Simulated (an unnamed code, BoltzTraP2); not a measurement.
# Carriers in Cu3SeBr (invented, started as antiperovskite)

Aim: where do the bands of Cu3SeBr (invented, started as antiperovskite) have their extrema, how heavy are electrons and holes, and what Seebeck coefficient follows?

Calculated with the unnamed code; DFT LDA, scalar-relativistic, plane waves, PAW.

## Step 1: Set-up

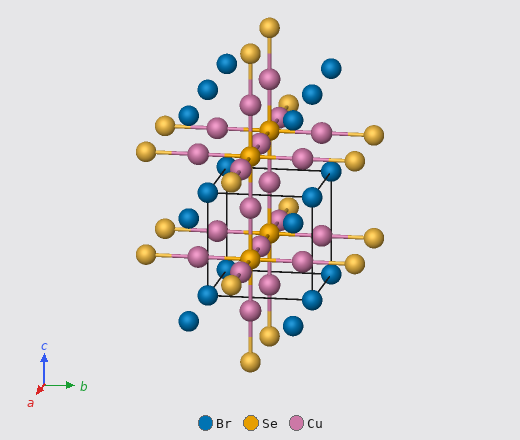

The cell as given, slightly off an axis (bromine blue, selenium orange, copper pink). 2×1×2 cells are drawn. Some periodic images of atoms are drawn too.

## Step 2: A first look on a coarse mesh

A coarse mesh with broad smearing shows cheaply whether there is a gap and how far the cell is from rest. The later settings follow from it.

input.yaml

```yaml
crystal:
  lattice:
    - [5.5, 0.0, 0.0]
    - [0.0, 5.5, 0.0]
    - [0.0, 0.0, 5.5]
  atoms:
    - { symbol: Br, position: [0.0, 0.0, 0.0] }
    - { symbol: Se, position: [0.5, 0.5, 0.5] }
    - { symbol: Cu, position: [0.5, 0.5, 0.0] }
    - { symbol: Cu, position: [0.5, 0.0, 0.5] }
    - { symbol: Cu, position: [0.0, 0.5, 0.5] }
kpoints:
  mp_grid: { grid: [4, 4, 4] }
hamiltonian:
  xc: lda
scf:
  occupations: { method: gaussian, width: 0.1 }
output:
  forces: true
  stress: true
  eigenvalues: true
```

Command:

```console
$ dft run input.yaml --threads 4 --pin off --max-ram 9216MiB --backend cpu --events-out ev --progress --plain --runs-dir out
```

Numbers of over 12 decimals in the logs are rounded to 6 here.

Log:

```text
Engine: dft, x86_64-unknown-linux-gnu
Pseudopotentials: kind: paw
Pseudopotential: Br, paw, valence charge 7, recommended cutoff 420 eV (normal), Br.paw
Pseudopotential: Se, paw, valence charge 16, recommended cutoff 420 eV (normal), Se.paw
Pseudopotential: Cu, paw, valence charge 19, recommended cutoff 420 eV (normal), Cu.paw
Functional definition: SPW92
  exchange = slater_x
  correlation = pw_c
Crystal: 5 atoms, lattice volume = 166.375 Å³
Basis set: ecut = 420 eV, 3239 PW (Γ)
Bands: 48, of which v1, the nominal top of the filled ones, is band 40 counted from 1 (39 counted from 0)
Symmetry: 48 space group operations
Space group: Pm-3m (ITA 221), of the structure as read, at distance tolerance 5.5e-5 Å
k-points: 10 of 64
Non-local potential: Br, projectors of the file, l = 0: 2, l = 1: 2, l = 2: 2
Non-local potential: Se, projectors of the file, l = 0: 2, l = 1: 2, l = 2: 3, l = 3: 1
Non-local potential: Cu, projectors of the file, l = 0: 3, l = 1: 2, l = 2: 3, l = 3: 1
PAW form: soft (Blöchl's): semilocal exchange-correlation on the pseudo side does not see the compensation charge
PAW frozen core: Br, regenerated for the run's functional, and the local potential with it (the file was generated under x = pbe(κ = 0.804, μ = 0.219515), c = pbe(β = 0.066725))
PAW frozen core: Se, regenerated for the run's functional, and the local potential with it (the file was generated under x = pbe(κ = 0.804, μ = 0.219515), c = pbe(β = 0.066725))
PAW frozen core: Cu, regenerated for the run's functional, and the local potential with it (the file was generated under x = pbe(κ = 0.804, μ = 0.219515), c = pbe(β = 0.066725))
PAW one-centre angular grid: Br, 110 points (default); XC on 64 Gauss nodes
PAW one-centre angular grid: Se, 590 points (default); XC on 64 Gauss nodes
PAW one-centre angular grid: Cu, 590 points (default); XC on 64 Gauss nodes
Initial density: superposition of atomic densities (neutral atoms: chi_scale 0, normalization atom), corrected by the library's trained network
Initial wavefunctions: pseudopotential atomic-orbital guess
Functional: x = slater, c = lda
SCF iter   1: F=—  HF=-27738.626384 eV  |F-HF|=—  |Δ(HF+E_count)|=         —  Δρ=9.13e-3  dr2=1.19e-1  ethr=1.77e-3  ⟨swp⟩=7.0  Hψ=1895  notcnv=0  defer=1
preconditioner: auto → Resta (q_TF=auto, 2.415 Å⁻¹)  ε∞=10.8  [insulator: Δε(μ)=0.624 eV  Ē_g=6.222 eV  σ=0.100 eV  W_gap=0.87  n_scr=32 (ndim 8)  ℏωp=19.5 eV  f_vac=0.197  D(μ)=0.82/eV (n_scr^D=0)  ε∞_Penn≈10.8]
SCF iter   2: F=—  HF=-27738.604762 eV  |F-HF|=—  |Δ(HF+E_count)|=   2.16e-2  Δρ=4.42e-3  dr2=4.67e-2  ethr=1.49e-4  ⟨swp⟩=2.1  Hψ=828  notcnv=0  defer=7
SCF iter   3: F=—  HF=-27738.595693 eV  |F-HF|=—  |Δ(HF+E_count)|=   9.07e-3  Δρ=3.96e-3  dr2=1.60e-2  ethr=5.84e-5  ⟨swp⟩=2.0  Hψ=659  notcnv=0  defer=6
automatic band count: iteration 3 solves 47 bands in place of 48: the levels show a gap, and the empty bands left out lie too high to hold charge; the band table lists the bands solved (type scf.n_extra_bands for more)
SCF iter   4: F=—  HF=-27738.591952 eV  |F-HF|=—  |Δ(HF+E_count)|=   3.74e-3  Δρ=1.52e-3  dr2=3.06e-3  ethr=2.00e-5  ⟨swp⟩=2.4  Hψ=712  notcnv=0  defer=6
SCF iter   5: F=—  HF=-27738.591150 eV  |F-HF|=—  |Δ(HF+E_count)|=   8.02e-4  Δρ=3.30e-4  dr2=2.29e-4  ethr=3.82e-6  ⟨swp⟩=2.4  Hψ=699  notcnv=0  defer=6
SCF iter   6: F=—  HF=-27738.591111 eV  |F-HF|=—  |Δ(HF+E_count)|=   3.90e-5  Δρ=1.01e-4  dr2=2.29e-5  ethr=2.86e-7  ⟨swp⟩=2.5  Hψ=729  notcnv=0  defer=6
SCF iter   7: F=—  HF=-27738.591106 eV  |F-HF|=—  |Δ(HF+E_count)|=   4.41e-6  Δρ=2.59e-5  dr2=1.11e-6  ethr=2.87e-8  ⟨swp⟩=2.0  Hψ=598  notcnv=0  defer=6
SCF iter   8: F=—  HF=-27738.591107 eV  |F-HF|=—  |Δ(HF+E_count)|=   7.66e-7  Δρ=1.48e-5  dr2=3.04e-7  ethr=1.39e-9  ⟨swp⟩=2.1  Hψ=696  notcnv=0  defer=6
SCF iter   9: F=-27738.591107 eV  HF=-27738.591107 eV  |F-HF|=2.50e-9  |Δ(HF+E_count)|=   7.11e-8  Δρ=1.89e-6  dr2=8.94e-9  ethr=1.25e-10  ⟨swp⟩=8.4  Hψ=1781  notcnv=0
SCF 1 converged in 9 iterations: F = -27738.591107 eV  dr2 = 8.94e-9
  greatest PAW one-centre occupation: 1.000 electrons in one spin orbital (limit 2), on the Cu atom at site 3 (counted from 0), in its partial waves of l = 1
SCF converged after 9 iterations
Free energy (F): -27738.591107 eV
Harris-Foulkes:  -27738.591107 eV  (|F-HF|=2.50e-9)
Internal energy: -27738.586879 eV  (E = F + TS)
E sigma→0 (E₀):  -27738.588993 eV
Entropy (-TS):   -0.004228 eV (-0.846 meV/atom)
Fermi energy:    2.347211 eV
--- Per-component energies (eV) ---
  E_band       = -2260.909406
  E_kinetic    = 1141.968897
  E_local      = -22247.003973  (includes V_loc(G=0)·N_el)
  E_nonlocal   = 728.371738
  E_hartree    = 9949.594528
  E_xc         = -610.645536
  E_vxc        = -522.092194  (∫ρ·V_xc dr)
  E_paw        = -8824.927924  (= ΣΔE_a)
  E_vpaw       = -1261.350729  (= ΣTr[D̂ρ^β])
  E_aug_tail   = 0.000119  (compensation charges beyond the density's cutoff)
  E_ewald      = -7879.717582
  E_core_change = 3.772854  (= ΣΔE_core)
  E_smearing   = -0.004228  (= −TS)
  E_closure    = 0.000000  (closes the sum)
  Σ components = -27738.591107   (vs F -27738.591107, Δ=0.00e0)
--- Forces (eV/Å), atoms counted from 1 ---
  atom   1  Br    -0.00000000     0.00000000     0.00000000
  atom   2  Se     0.00000000    -0.00000000     0.00000000
  atom   3  Cu     0.00000000     0.00000000     0.00000000
  atom   4  Cu     0.00000000    -0.00000000    -0.00000000
  atom   5  Cu     0.00000000    -0.00000000     0.00000000
  max |Σ_I F_I| component: 7.04e-28 eV/Å
--- Stress (GPa, compression-positive) ---
      -10.665818       0.000000       0.000000
        0.000000     -10.665818       0.000000
        0.000000       0.000000     -10.665818
  P = ⅓ Tr σ = -10.6658 GPa (-106.658 kbar)
--- Band table (eV; the first three rows and the last of 10) ---
  k-point 0: bands = [... 36 lower, 1.6694, 1.6694, 1.6694, 1.7273, 2.1994, 3.5881, 3.5881, 8.7244, ... 3 higher]
  k-point 1: bands = [... 36 lower, 1.7053, 1.7103, 1.7832, 1.7832, 3.0369, 3.6643, 4.4590, 8.0198, ... 3 higher]
  k-point 2: bands = [... 36 lower, 1.7569, 1.7569, 1.8688, 1.8688, 3.5629, 3.7540, 5.7305, 7.3644, ... 3 higher]
  k-point 9: bands = [... 36 lower, 1.6932, 2.0436, 2.0436, 2.0436, 6.2027, 6.2027, 6.2027, 6.2964, ... 3 higher]
```

Run time: 0.8 s. Hardware: 4 threads of AMD EPYC 9R45, shared host; peak memory 0.54 GiB; 2.5 s of CPU time.

This step gave:

```yaml
free_energy: -27738.5911 eV
energy_at_zero_smearing: -27738.5890 eV
smearing_term_ts: 0.004228 eV
pressure: -10.67 GPa
energy_per_atom: -5547.7178 eV
volume_per_atom: 33.28 Å³
gap_on_the_ground_state_mesh: 0 eV
```

The cell starts stretched (-10.7 GPa), and the mesh shows no gap.

## Step 3: Rough relaxation

The start is far from rest, so a rough relaxation on the coarse mesh comes first.

Edit input.yaml of step 2 so:

```diff
@@ -21 +21,6 @@
   eigenvalues: true
+relax:
+  adjacent_minimum: "off"
+  f_tol: 0.05
+  max_steps: 80
+  cell: { stress_tol: 0.5 }
```

Log:

```text
[...]
Crystal: 5 atoms, lattice volume = 166.375 Å³
Basis set: ecut = 420 eV, 3239 PW (Γ)
Bands: 48, of which v1, the nominal top of the filled ones, is band 40 counted from 1 (39 counted from 0)
Symmetry: 48 space group operations
[...]
k-points: 10 of 64
[...]
SCF iter   1: F=—  HF=-27738.626384 eV  |F-HF|=—  |Δ(HF+E_count)|=         —  Δρ=9.13e-3  dr2=1.19e-1  ethr=1.77e-3  ⟨swp⟩=7.0  Hψ=1895  notcnv=0  defer=1
[...]
SCF iter   9: F=-27738.591107 eV  HF=-27738.591107 eV  |F-HF|=2.57e-9  |Δ(HF+E_count)|=   6.96e-8  Δρ=1.89e-6  dr2=8.88e-9  ethr=1.25e-10  ⟨swp⟩=9.2  Hψ=1882  notcnv=0
SCF 1 converged in 9 iterations: F = -27738.591107 eV  dr2 = 8.88e-9
[...]
relax step   1: F+E_penalty+E_count = -27738.59110709 eV  Δ(F+E_penalty+E_count) = +0.000e0 eV  max|allowed force component| = 6.579e-29 eV/Å  Δτ_max = 0.0000 Å  P = -10.666 GPa  Ω = 166.375 Å³  (9 SCF iters, dr2 threshold 1.00e-7 eV, accepted)
Crystal: 5 atoms, lattice volume = 143.210 Å³
Basis set: ecut = 420 eV, 2801 PW (Γ)
[...]
iter 1 solved again at ethr=5.61e-5 eV; its pass at ethr=3.10e-3 eV (dr2=4.49e-2 eV) is discarded
[...]
SCF iter   9: F=-27740.213108 eV  HF=-27740.213108 eV  |F-HF|=2.71e-9  |Δ(HF+E_count)|=   4.34e-8  Δρ=3.17e-6  dr2=1.57e-8  ethr=6.25e-10  ⟨swp⟩=4.4  Hψ=1559  notcnv=0
SCF 2 converged in 9 iterations: F = -27740.213108 eV  dr2 = 1.57e-8
[...]
relax step   2: F+E_penalty+E_count = -27740.21310817 eV  Δ(F+E_penalty+E_count) = -1.622e0 eV  max|allowed force component| = 1.244e-28 eV/Å  Δτ_max = 0.0000 Å  P = -11.579 GPa  Ω = 143.210 Å³  energy of the carried Pulay correction = +5.159e-3 eV  (9 SCF iters, dr2 threshold 5.00e-7 eV, accepted)
Crystal: 5 atoms, lattice volume = 122.301 Å³
Basis set: ecut = 420 eV, 2373 PW (Γ)
[...]
SCF iter   8: F=-27741.718407 eV  HF=-27741.718407 eV  |F-HF|=5.94e-8  |Δ(HF+E_count)|=   5.96e-7  Δρ=1.41e-5  dr2=1.42e-7  ethr=6.25e-10  ⟨swp⟩=7.1  Hψ=2097  notcnv=0
SCF 3 converged in 8 iterations: F = -27741.718407 eV  dr2 = 1.42e-7
[...]
relax step   3: F+E_penalty+E_count = -27741.71840695 eV  Δ(F+E_penalty+E_count) = -1.505e0 eV  max|allowed force component| = 2.396e-29 eV/Å  Δτ_max = 0.0000 Å  P = -11.018 GPa  Ω = 122.301 Å³  energy of the carried Pulay correction = +1.053e-2 eV  (8 SCF iters, dr2 threshold 5.00e-7 eV, accepted)
[...]
relax step   4: F+E_penalty+E_count = -27742.82589033 eV  Δ(F+E_penalty+E_count) = -1.107e0 eV  max|allowed force component| = 3.944e-29 eV/Å  Δτ_max = 0.0000 Å  P = -6.847 GPa  Ω = 103.533 Å³  energy of the carried Pulay correction = +1.606e-2 eV  (8 SCF iters, dr2 threshold 5.00e-7 eV, accepted)
[...]
relax step   5: F+E_penalty+E_count = -27743.02460170 eV  Δ(F+E_penalty+E_count) = -1.987e-1 eV  max|allowed force component| = 1.707e-29 eV/Å  Δτ_max = 0.0000 Å  P = +5.225 GPa  Ω = 86.970 Å³  energy of the carried Pulay correction = +2.160e-2 eV  (8 SCF iters, dr2 threshold 5.00e-7 eV, accepted)
[...]
relax step   6: F+E_penalty+E_count = -27743.10210887 eV  Δ(F+E_penalty+E_count) = -7.751e-2 eV  max|allowed force component| = 2.276e-29 eV/Å  Δτ_max = 0.0000 Å  P = -0.321 GPa  Ω = 92.533 Å³  energy of the carried Pulay correction = +1.967e-2 eV  (8 SCF iters, dr2 threshold 5.00e-7 eV, accepted)
[...]
SCF iter   6: F=-27743.092500 eV  HF=-27743.092500 eV  |F-HF|=2.47e-9  |Δ(HF+E_count)|=   1.28e-7  Δρ=4.52e-6  dr2=3.04e-9  ethr=6.25e-12  ⟨swp⟩=4.1  Hψ=2153  notcnv=0
SCF 7 converged in 6 iterations: F = -27743.092500 eV  dr2 = 3.04e-9
relax step   7: F+E_penalty+E_count = -27743.09249959 eV  Δ(F+E_penalty+E_count) = +9.609e-3 eV  max|allowed force component| = 3.794e-29 eV/Å  Δτ_max = 0.0000 Å  P = -0.361 GPa  Ω = 92.533 Å³  stress off target by 3.61e-1 GPa  SCF on the basis re-selected at this cell (its energy is not comparable with the rows above)  (6 SCF iters)
basis re-selected at this cell: Δ(F+E_penalty+E_count) = +9.609e-3 eV, ΔP = -0.041 GPa vs the last step (what re-selecting the basis moved, of the pressure what is left beyond the Pulay correction that the steps carried, after the strain that the cell walked since its last selection, with what the two solves' SCF thresholds leave and, on support functions, any second-order correction that the steps lacked; it is no measure of the basis error at this ecutwfc). The dense FFT grid was sized anew with the basis: this SCF ran on 32×32×32 points, the steps before it on 40×40×40, so part of this shift can come from that change (see relax.cell in the input reference). [rest of the remark cut]
SCF converged after 6 iterations
Free energy (F): -27743.092500 eV
[...]
Internal energy: -27743.092500 eV  (E = F + TS)
E sigma→0 (E₀):  -27743.092500 eV
Fermi energy:    9.914361 eV
[...]
--- Stress (GPa, compression-positive) ---
       -0.361348       0.000000       0.000000
        0.000000      -0.361348       0.000000
        0.000000       0.000000      -0.361348
  P = ⅓ Tr σ = -0.3613 GPa (-3.613 kbar)
--- Band table (eV; the first three rows and the last of 10) ---
  k-point 0: bands = [... 36 lower, 7.7945, 7.7945, 7.7945, 7.9852, 10.6970, 10.9611, 10.9611, 17.2520, ... 4 higher]
  k-point 1: bands = [... 36 lower, 7.9134, 8.1182, 8.1182, 8.1841, 11.1700, 11.6226, 12.5867, 15.1321, ... 4 higher]
  k-point 2: bands = [... 36 lower, 8.0867, 8.3166, 8.3166, 8.3461, 11.5133, 12.5732, 13.8387, 14.8234, ... 4 higher]
  k-point 9: bands = [... 36 lower, 7.8753, 8.6962, 8.6962, 8.6962, 13.7574, 13.7574, 13.7574, 16.2300, ... 4 higher]
--- Relaxed structure (6 steps of the walk, 6 accepted, 1 SCFs on fresh bases) ---
  F+E_penalty+E_count = -27743.09249959 eV   max|allowed force component| = 3.794e-29 eV/Å   (the final SCF, on the basis selected at the relaxed cell)
  cell:  # Å, volume = 92.5335 Å³
    - [4.523066, 0, 0]
    - [0, 4.523066, 0]
    - [0, 0, 4.523066]
  atoms:
    - { symbol: Br, position: [0, 0, 0] }
    - { symbol: Se, position: [0.5, 0.5, 0.5] }
    - { symbol: Cu, position: [0.5, 0.5, 0] }
    - { symbol: Cu, position: [0.5, 0, 0.5] }
    - { symbol: Cu, position: [0, 0.5, 0.5] }
```

It took 3.9 s on 4 threads; peak memory 0.57 GiB.

The steps of the relaxation:

| step | energy less that of the first step (eV) | largest force component (eV/Å) | pressure (GPa) | volume (Å³) |
| --- | --- | --- | --- | --- |
| 1 | 0.0000 | 0.0000 | -10.67 | 166.38 |
| 2 | -1.6220 | 0.0000 | -11.58 | 143.21 |
| 3 | -3.1273 | 0.0000 | -11.02 | 122.30 |
| 4 | -4.2348 | 0.0000 | -6.85 | 103.53 |
| 5 | -4.4335 | 0.0000 | 5.23 | 86.97 |
| 6 | -4.5110 | 0.0000 | -0.32 | 92.53 |
| 7* | -4.5014 | 0.0000 | -0.36 | 92.53 |

Relaxation steps marked * repeat the geometry before them on a plane-wave basis chosen anew for their cell, so energy and pressure can jump there.

Forces are held to the 48 operations that the run works with; a distortion that breaks them can't arise in this run.

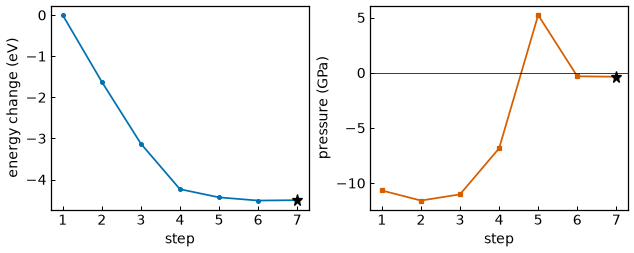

Energy and pressure along the relaxation. Stars mark steps on a basis chosen anew.

| cell as run | before | after | change |
| --- | --- | --- | --- |
| a (Å) | 5.500 | 4.523 | -17.8 % |
| b (Å) | 5.500 | 4.523 | -17.8 % |
| c (Å) | 5.500 | 4.523 | -17.8 % |
| volume (Å³/atom) | 33.28 | 18.51 | -44.4 % |

The relaxed structure:

```cif
data_structure
_symmetry_space_group_name_H-M 'P 1'
_symmetry_Int_Tables_number 1
_cell_length_a 4.5231
_cell_length_b 4.5231
_cell_length_c 4.5231
_cell_angle_alpha 90.000
_cell_angle_beta 90.000
_cell_angle_gamma 90.000
_cell_volume 92.53
loop_
_atom_site_label
_atom_site_type_symbol
_atom_site_fract_x
_atom_site_fract_y
_atom_site_fract_z
_atom_site_occupancy
Br1 Br 0.00000 0.00000 0.00000 1
Se2 Se 0.50000 0.50000 0.50000 1
Cu3 Cu 0.50000 0.50000 0.00000 1
Cu4 Cu 0.50000 0.00000 0.50000 1
Cu5 Cu 0.00000 0.50000 0.50000 1
```

Numbers from this step:

```
free energy                         : -27743.0925 eV
pressure                            : -0.3613 GPa
energy per atom                     : -5548.6185 eV
volume per atom                     : 18.51 Å³
VBM k                               : 0, -0.5, -0.5
CBM k                               : 0, -0.5, -0.5
gap on the ground-state mesh        : 1.055 eV
direct gap on the ground-state mesh : 1.055 eV
```

The relaxation ends with a pressure of -0.36 GPa.

[end of part 1 of 3]

[Launcher and loader lines and one remark on files are left out of these logs.]

[Logs are printed without paths, hosts, clocks, repeated set-up lines and the standing remarks that a program may print on its own settings, such as how far it seeks lower states.]

[Hosts, paths, dates, database ids (printed as entryN), source tags and the programs' standing remarks are cut or masked in the printed files.]
